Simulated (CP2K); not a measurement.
# NEXAFS of carbonyl fluoride from linear-response TDDFT, part 2 of 3

Where do the core excitations of carbonyl fluoride lie (C K and F K edges), and which settings decide that?

CP2K 2026.2; core excitations of carbonyl fluoride by linear-response TDDFT with core-valence separation.

So far. Step 2 (Geometry): The optimisation converged. Bond lengths (Å): O1–C2 1.187, C2–F3 1.342, C2–F4 1.342. Step 4 (GW2X correction, C K edge): Against PBEh(45%) in aug-cc-pVTZ, the leading line moves by +6.41 eV, to 292.04 eV.

## 6. GW2X correction, F K edge

Level of this step: core excitations by linear-response TDDFT with core-valence separation, all-electron GAPW, PBEh(45%), GW2X correction of the core level (CP2K).

Changed: GW2X switched on. The orbitals of the earlier run with this functional and basis are copied in, so most of the SCF is skipped.

Input file run.inp:

```
&GLOBAL
  PROJECT mol
  RUN_TYPE ENERGY
  PRINT_LEVEL LOW
  PREFERRED_DIAG_LIBRARY SCALAPACK
&END GLOBAL
&FORCE_EVAL
  &DFT
    BASIS_SET_FILE_NAME EMSL_BASIS_SETS
    POTENTIAL_FILE_NAME POTENTIAL
    AUTO_BASIS RI_XAS MEDIUM
    CHARGE 0
    &MGRID
      CUTOFF 300
      REL_CUTOFF 50
      NGRIDS 5
    &END MGRID
    &QS
      METHOD GAPW
    &END QS
    &POISSON
      PERIODIC NONE
      PSOLVER WAVELET
    &END POISSON
    &SCF
      SCF_GUESS RESTART
      EPS_SCF 1.0E-07
      MAX_SCF 60
    &END SCF
    &XC
      &XC_FUNCTIONAL
        &HYB_GGA_XC_PBEH
          _BETA 0.45
        &END HYB_GGA_XC_PBEH
      &END XC_FUNCTIONAL
      &HF
        FRACTION 0.45
        &MEMORY
          MAX_MEMORY 3000
        &END MEMORY
      &END HF
    &END XC
    &XAS_TDP
      &DONOR_STATES
        DEFINE_EXCITED BY_INDEX
        ATOM_LIST 3
        STATE_TYPES 1s
        N_SEARCH 4
        LOCALIZE
      &END DONOR_STATES
      TAMM_DANCOFF T
      N_EXCITED 30
      GRID F 150 200
      &KERNEL
        RI_REGION 3
        &XC_FUNCTIONAL
          &HYB_GGA_XC_PBEH
            _BETA 0.45
          &END HYB_GGA_XC_PBEH
        &END XC_FUNCTIONAL
        &EXACT_EXCHANGE
          FRACTION 0.45
        &END EXACT_EXCHANGE
      &END KERNEL
      &GW2X
      &END GW2X
    &END XAS_TDP
    &LOCALIZE
    &END LOCALIZE
  &END DFT
  &SUBSYS
    &CELL
      ABC 10 10 10
      PERIODIC NONE
    &END CELL
    &TOPOLOGY
      &CENTER_COORDINATES
      &END CENTER_COORDINATES
    &END TOPOLOGY
    &COORD
      O    -0.190915    1.256660   -0.198002
      C    -0.014126    0.097342   -0.015525
      F     1.046076   -0.618361   -0.422345
      F    -0.841036   -0.735641    0.635873
    &END COORD
    &KIND O
      BASIS_SET aug-cc-pVTZ
      POTENTIAL ALL
    &END KIND
    &KIND C
      BASIS_SET aug-cc-pVTZ
      POTENTIAL ALL
    &END KIND
    &KIND F
      BASIS_SET aug-cc-pVTZ
      POTENTIAL ALL
    &END KIND
  &END SUBSYS
&END FORCE_EVAL
```

On the command line:

```sh
OMP_NUM_THREADS=2 cp2k.psmp -i run.inp -o run.out
```

Numbers of over 12 decimals in the logs are rounded to 6 here.

Log:

```text
 [... SCF ...]
 Total energy:                                              -312.829752
 [...]
  # Start of calculations for donor state of type 1s for atom   3 of kind F
    The following localized MO(s) have been associated with the donor state(s)
    based on the overlap with the components of a minimal STO basis:
                                             Spin   MO index     overlap(sum)
                                                1          1          0.99909
[...]
4                        0.000029
      Final GW2X shift for this donor MO (eV):   4.451886
    Calculations done:
    First singlet XAS excitation energy (eV):                687.543405
    Ionization potentials for XPS (GW2X):                    692.165685
  !===========================================================================!
  !     End of TDDFPT driven X-rays absorption spectroscopy calculations      !
  !===========================================================================!
 ENERGY| Total FORCE_EVAL ( QS ) energy [hartree]           -311.719591
```

Wall time 23 s (2 threads of Arm Neoverse V1, shared host); peak memory 2 GiB; 38 s of CPU time.

The closing ENERGY line (-311.720 Ha) differs from the SCF total energy (-312.830 Ha); it is printed after the GW2X step and isn't used here.

Against PBEh(45%) in aug-cc-pVTZ, the leading line moves by +4.45 eV, to 687.54 eV.

```
atom  GW2X shift (eV)  core ionisation energy (eV)  leading line (eV)  term value (eV)
  F3             4.45                       692.17             687.54             4.63
```

## 7. Another functional, C K edge

Changed: functional from PBEh(45%) to BHandHLYP.

Input file run.inp:

```
&GLOBAL
  PROJECT mol
  RUN_TYPE ENERGY
  PRINT_LEVEL LOW
  PREFERRED_DIAG_LIBRARY SCALAPACK
&END GLOBAL
&FORCE_EVAL
  &DFT
    BASIS_SET_FILE_NAME EMSL_BASIS_SETS
    POTENTIAL_FILE_NAME POTENTIAL
    AUTO_BASIS RI_XAS MEDIUM
    CHARGE 0
    &MGRID
      CUTOFF 300
      REL_CUTOFF 50
      NGRIDS 5
    &END MGRID
    &QS
      METHOD GAPW
    &END QS
    &POISSON
      PERIODIC NONE
      PSOLVER WAVELET
    &END POISSON
    &SCF
      SCF_GUESS ATOMIC
      EPS_SCF 1.0E-07
      MAX_SCF 60
    &END SCF
    &XC
      &XC_FUNCTIONAL
        &HYB_GGA_XC_BHANDHLYP
        &END HYB_GGA_XC_BHANDHLYP
      &END XC_FUNCTIONAL
      &HF
        FRACTION 0.5
        &MEMORY
          MAX_MEMORY 3000
        &END MEMORY
      &END HF
    &END XC
    &XAS_TDP
      &DONOR_STATES
        DEFINE_EXCITED BY_INDEX
        ATOM_LIST 2
        STATE_TYPES 1s
        N_SEARCH 4
        LOCALIZE
      &END DONOR_STATES
      TAMM_DANCOFF T
      N_EXCITED 30
      GRID C 150 200
      &KERNEL
        RI_REGION 3
        &XC_FUNCTIONAL
          &HYB_GGA_XC_BHANDHLYP
          &END HYB_GGA_XC_BHANDHLYP
        &END XC_FUNCTIONAL
        &EXACT_EXCHANGE
          FRACTION 0.5
        &END EXACT_EXCHANGE
      &END KERNEL
    &END XAS_TDP
    &LOCALIZE
    &END LOCALIZE
  &END DFT
  &SUBSYS
    &CELL
      ABC 10 10 10
      PERIODIC NONE
    &END CELL
    &TOPOLOGY
      &CENTER_COORDINATES
      &END CENTER_COORDINATES
    &END TOPOLOGY
    &COORD
      O    -0.190915    1.256660   -0.198002
      C    -0.014126    0.097342   -0.015525
      F     1.046076   -0.618361   -0.422345
      F    -0.841036   -0.735641    0.635873
    &END COORD
    &KIND O
      BASIS_SET aug-cc-pVTZ
      POTENTIAL ALL
    &END KIND
    &KIND C
      BASIS_SET aug-cc-pVTZ
      POTENTIAL ALL
    &END KIND
    &KIND F
      BASIS_SET aug-cc-pVTZ
      POTENTIAL ALL
    &END KIND
  &END SUBSYS
&END FORCE_EVAL
```

Log:

```text
 [... SCF ...]
 Total energy:                                              -313.007655
 [...]
  # Start of calculations for donor state of type 1s for atom   2 of kind C
    The following localized MO(s) have been associated with the donor state(s)
    based on the overlap with the components of a minimal STO basis:
                                             Spin   MO index     overlap(sum)
                                                1          4          1.00498
    The next best overlap for spin 1 is 0.00000 for MO with index    1
    Mulliken population analysis retricted to the associated MO(s) yields:
                                                  Spin  MO index     charge
                                                     1         4      1.006
    Calculations done:
    First singlet XAS excitation energy (eV):                287.564113
  !===========================================================================!
  !     End of TDDFPT driven X-rays absorption spectroscopy calculations      !
  !===========================================================================!
 ENERGY| Total FORCE_EVAL ( QS ) energy [hartree]           -313.007655
```

Wall time 45 s (2 threads); peak memory 1.8 GiB; 80 s of CPU time.

Against PBEh(45%) in aug-cc-pVTZ, the leading line moves by +1.93 eV, to 287.56 eV; the strength of C2's goes from 0.0901 to 0.0945. The next line of C2 over the strength cut lies 4.05 eV higher, against 3.91.

## 8. Another functional, F K edge

Changed: functional from PBEh(45%) to PBE0.

Input file run.inp:

```
&GLOBAL
  PROJECT mol
  RUN_TYPE ENERGY
  PRINT_LEVEL LOW
  PREFERRED_DIAG_LIBRARY SCALAPACK
&END GLOBAL
&FORCE_EVAL
  &DFT
    BASIS_SET_FILE_NAME EMSL_BASIS_SETS
    POTENTIAL_FILE_NAME POTENTIAL
    AUTO_BASIS RI_XAS MEDIUM
    CHARGE 0
    &MGRID
      CUTOFF 300
      REL_CUTOFF 50
      NGRIDS 5
    &END MGRID
    &QS
      METHOD GAPW
    &END QS
    &POISSON
      PERIODIC NONE
      PSOLVER WAVELET
    &END POISSON
    &SCF
      SCF_GUESS ATOMIC
      EPS_SCF 1.0E-07
      MAX_SCF 60
    &END SCF
    &XC
      &XC_FUNCTIONAL
        &HYB_GGA_XC_PBEH
        &END HYB_GGA_XC_PBEH
      &END XC_FUNCTIONAL
      &HF
        FRACTION 0.25
        &MEMORY
          MAX_MEMORY 3000
        &END MEMORY
      &END HF
    &END XC
    &XAS_TDP
      &DONOR_STATES
        DEFINE_EXCITED BY_INDEX
        ATOM_LIST 3
        STATE_TYPES 1s
        N_SEARCH 4
        LOCALIZE
      &END DONOR_STATES
      TAMM_DANCOFF T
      N_EXCITED 30
      GRID F 150 200
      &KERNEL
        RI_REGION 3
        &XC_FUNCTIONAL
          &HYB_GGA_XC_PBEH
          &END HYB_GGA_XC_PBEH
        &END XC_FUNCTIONAL
        &EXACT_EXCHANGE
          FRACTION 0.25
        &END EXACT_EXCHANGE
      &END KERNEL
    &END XAS_TDP
    &LOCALIZE
    &END LOCALIZE
  &END DFT
  &SUBSYS
    &CELL
      ABC 10 10 10
      PERIODIC NONE
    &END CELL
    &TOPOLOGY
      &CENTER_COORDINATES
      &END CENTER_COORDINATES
    &END TOPOLOGY
    &COORD
      O    -0.190915    1.256660   -0.198002
      C    -0.014126    0.097342   -0.015525
      F     1.046076   -0.618361   -0.422345
      F    -0.841036   -0.735641    0.635873
    &END COORD
    &KIND O
      BASIS_SET aug-cc-pVTZ
      POTENTIAL ALL
    &END KIND
    &KIND C
      BASIS_SET aug-cc-pVTZ
      POTENTIAL ALL
    &END KIND
    &KIND F
      BASIS_SET aug-cc-pVTZ
      POTENTIAL ALL
    &END KIND
  &END SUBSYS
&END FORCE_EVAL
```

Log:

```text
 [... SCF ...]
 Total energy:                                              -312.834054
 [...]
  # Start of calculations for donor state of type 1s for atom   3 of kind F
    The following localized MO(s) have been associated with the donor state(s)
    based on the overlap with the components of a minimal STO basis:
                                             Spin   MO index     overlap(sum)
                                                1          1          0.99893
    The next best overlap for spin 1 is 0.00000 for MO with index    1
    Mulliken population analysis retricted to the associated MO(s) yields:
                                                  Spin  MO index     charge
                                                     1         1      0.999
    Calculations done:
    First singlet XAS excitation energy (eV):                673.019984
  !===========================================================================!
  !     End of TDDFPT driven X-rays absorption spectroscopy calculations      !
  !===========================================================================!
 ENERGY| Total FORCE_EVAL ( QS ) energy [hartree]           -312.834054
```

Elapsed: 41 s, on 2 threads; peak memory 1.8 GiB.

Against PBEh(45%) in aug-cc-pVTZ, the leading line moves by -10.07 eV, to 673.02 eV; the strength of F3's goes from 0.0137 to 0.0110. The next line of F3 over the strength cut lies 1.27 eV higher, against 0.64.

## 9. Another basis, C K edge

Changed: basis from aug-cc-pVTZ to pc-2.

Input file run.inp:

```
&GLOBAL
  PROJECT mol
  RUN_TYPE ENERGY
  PRINT_LEVEL LOW
  PREFERRED_DIAG_LIBRARY SCALAPACK
&END GLOBAL
&FORCE_EVAL
  &DFT
    BASIS_SET_FILE_NAME EMSL_BASIS_SETS
    POTENTIAL_FILE_NAME POTENTIAL
    AUTO_BASIS RI_XAS MEDIUM
    CHARGE 0
    &MGRID
      CUTOFF 300
      REL_CUTOFF 50
      NGRIDS 5
    &END MGRID
    &QS
      METHOD GAPW
    &END QS
    &POISSON
      PERIODIC NONE
      PSOLVER WAVELET
    &END POISSON
    &SCF
      SCF_GUESS ATOMIC
      EPS_SCF 1.0E-07
      MAX_SCF 60
    &END SCF
    &XC
      &XC_FUNCTIONAL
        &HYB_GGA_XC_PBEH
          _BETA 0.45
        &END HYB_GGA_XC_PBEH
      &END XC_FUNCTIONAL
      &HF
        FRACTION 0.45
        &MEMORY
          MAX_MEMORY 3000
        &END MEMORY
      &END HF
    &END XC
    &XAS_TDP
      &DONOR_STATES
        DEFINE_EXCITED BY_INDEX
        ATOM_LIST 2
        STATE_TYPES 1s
        N_SEARCH 4
        LOCALIZE
      &END DONOR_STATES
      TAMM_DANCOFF T
      N_EXCITED 30
      GRID C 150 200
      &KERNEL
        RI_REGION 3
        &XC_FUNCTIONAL
          &HYB_GGA_XC_PBEH
            _BETA 0.45
          &END HYB_GGA_XC_PBEH
        &END XC_FUNCTIONAL
        &EXACT_EXCHANGE
          FRACTION 0.45
        &END EXACT_EXCHANGE
      &END KERNEL
    &END XAS_TDP
    &LOCALIZE
    &END LOCALIZE
  &END DFT
  &SUBSYS
    &CELL
      ABC 10 10 10
      PERIODIC NONE
    &END CELL
    &TOPOLOGY
      &CENTER_COORDINATES
      &END CENTER_COORDINATES
    &END TOPOLOGY
    &COORD
      O    -0.190915    1.256660   -0.198002
      C    -0.014126    0.097342   -0.015525
      F     1.046076   -0.618361   -0.422345
      F    -0.841036   -0.735641    0.635873
    &END COORD
    &KIND O
      BASIS_SET pc-2
      POTENTIAL ALL
    &END KIND
    &KIND C
      BASIS_SET pc-2
      POTENTIAL ALL
    &END KIND
    &KIND F
      BASIS_SET pc-2
      POTENTIAL ALL
    &END KIND
  &END SUBSYS
&END FORCE_EVAL
```

Log:

```text
 [... SCF ...]
 Total energy:                                              -312.840685
 [...]
  # Start of calculations for donor state of type 1s for atom   2 of kind C
    The following localized MO(s) have been associated with the donor state(s)
    based on the overlap with the components of a minimal STO basis:
                                             Spin   MO index     overlap(sum)
                                                1          4          0.99733
    The next best overlap for spin 1 is 0.00000 for MO with index    1
    Mulliken population analysis retricted to the associated MO(s) yields:
                                                  Spin  MO index     charge
                                                     1         4      0.998
    Calculations done:
    First singlet XAS excitation energy (eV):                285.693830
  !===========================================================================!
  !     End of TDDFPT driven X-rays absorption spectroscopy calculations      !
  !===========================================================================!
 ENERGY| Total FORCE_EVAL ( QS ) energy [hartree]           -312.840685
```

The job ended after 24 s (2 threads; peak memory 1.1 GiB; 39 s of CPU time).

Against PBEh(45%) in aug-cc-pVTZ, the leading line moves by +0.06 eV, to 285.69 eV. The next line of C2 over the strength cut lies 4.18 eV higher, against 3.91.

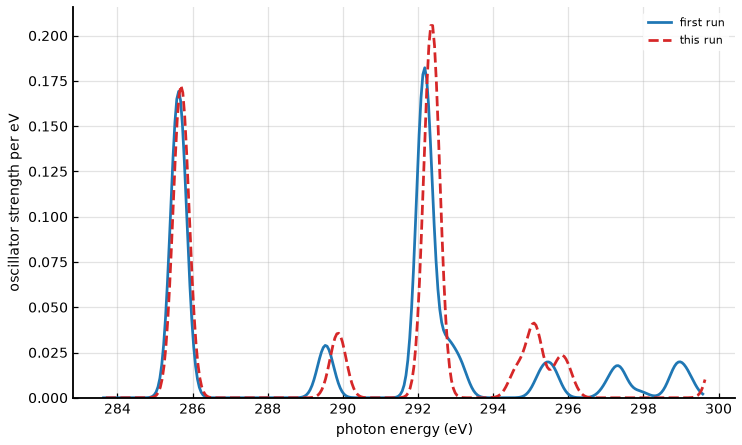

This run beside the first.

## 10. Another basis, F K edge

Changed: basis from aug-cc-pVTZ to aug-pc-1.

Input file run.inp:

```
&GLOBAL
  PROJECT mol
  RUN_TYPE ENERGY
  PRINT_LEVEL LOW
  PREFERRED_DIAG_LIBRARY SCALAPACK
&END GLOBAL
&FORCE_EVAL
  &DFT
    BASIS_SET_FILE_NAME EMSL_BASIS_SETS
    POTENTIAL_FILE_NAME POTENTIAL
    AUTO_BASIS RI_XAS MEDIUM
    CHARGE 0
    &MGRID
      CUTOFF 300
      REL_CUTOFF 50
      NGRIDS 5
    &END MGRID
    &QS
      METHOD GAPW
    &END QS
    &POISSON
      PERIODIC NONE
      PSOLVER WAVELET
    &END POISSON
    &SCF
      SCF_GUESS ATOMIC
      EPS_SCF 1.0E-07
      MAX_SCF 60
    &END SCF
    &XC
      &XC_FUNCTIONAL
        &HYB_GGA_XC_PBEH
          _BETA 0.45
        &END HYB_GGA_XC_PBEH
      &END XC_FUNCTIONAL
      &HF
        FRACTION 0.45
        &MEMORY
          MAX_MEMORY 3000
        &END MEMORY
      &END HF
    &END XC
    &XAS_TDP
      &DONOR_STATES
        DEFINE_EXCITED BY_INDEX
        ATOM_LIST 3
        STATE_TYPES 1s
        N_SEARCH 4
        LOCALIZE
      &END DONOR_STATES
      TAMM_DANCOFF T
      N_EXCITED 30
      GRID F 150 200
      &KERNEL
        RI_REGION 3
        &XC_FUNCTIONAL
          &HYB_GGA_XC_PBEH
            _BETA 0.45
          &END HYB_GGA_XC_PBEH
        &END XC_FUNCTIONAL
        &EXACT_EXCHANGE
          FRACTION 0.45
        &END EXACT_EXCHANGE
      &END KERNEL
    &END XAS_TDP
    &LOCALIZE
    &END LOCALIZE
  &END DFT
  &SUBSYS
    &CELL
      ABC 10 10 10
      PERIODIC NONE
    &END CELL
    &TOPOLOGY
      &CENTER_COORDINATES
      &END CENTER_COORDINATES
    &END TOPOLOGY
    &COORD
      O    -0.190915    1.256660   -0.198002
      C    -0.014126    0.097342   -0.015525
      F     1.046076   -0.618361   -0.422345
      F    -0.841036   -0.735641    0.635873
    &END COORD
    &KIND O
      BASIS_SET aug-pc-1
      POTENTIAL ALL
    &END KIND
    &KIND C
      BASIS_SET aug-pc-1
      POTENTIAL ALL
    &END KIND
    &KIND F
      BASIS_SET aug-pc-1
      POTENTIAL ALL
    &END KIND
  &END SUBSYS
&END FORCE_EVAL
```

Log:

```text
 [... SCF ...]
 Total energy:                                              -312.654670
 [...]
  # Start of calculations for donor state of type 1s for atom   3 of kind F
    The following localized MO(s) have been associated with the donor state(s)
    based on the overlap with the components of a minimal STO basis:
                                             Spin   MO index     overlap(sum)
                                                1          1          0.99797
    The next best overlap for spin 1 is 0.00000 for MO with index    1
    Mulliken population analysis retricted to the associated MO(s) yields:
                                                  Spin  MO index     charge
                                                     1         1      0.998
    Calculations done:
    First singlet XAS excitation energy (eV):                682.736158
  !===========================================================================!
  !     End of TDDFPT driven X-rays absorption spectroscopy calculations      !
  !===========================================================================!
 ENERGY| Total FORCE_EVAL ( QS ) energy [hartree]           -312.654670
```

Elapsed: 20 s, on 2 threads; peak memory 0.97 GiB.

Against PBEh(45%) in aug-cc-pVTZ, the leading line moves by -0.35 eV, to 682.74 eV. The next line of F3 over the strength cut lies 0.56 eV higher, against 0.64.

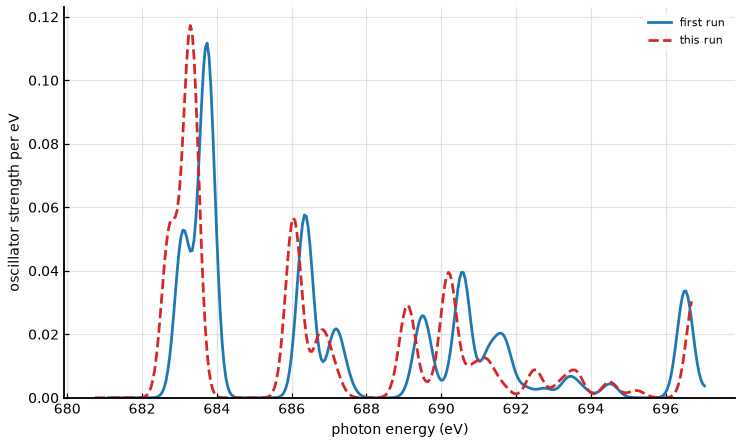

This run beside the first.

[end of part 2 of 3]

[Banner, clock and machine lines of the logs are left out without a mark of their own.]

[Logs are printed without paths, hosts, clocks, repeated set-up lines and the standing remarks that a program may print on its own settings, such as how far it seeks lower states.]

[Hosts, paths, dates, database ids (printed as entryN), source tags and the programs' standing remarks are cut or masked in the printed files.]
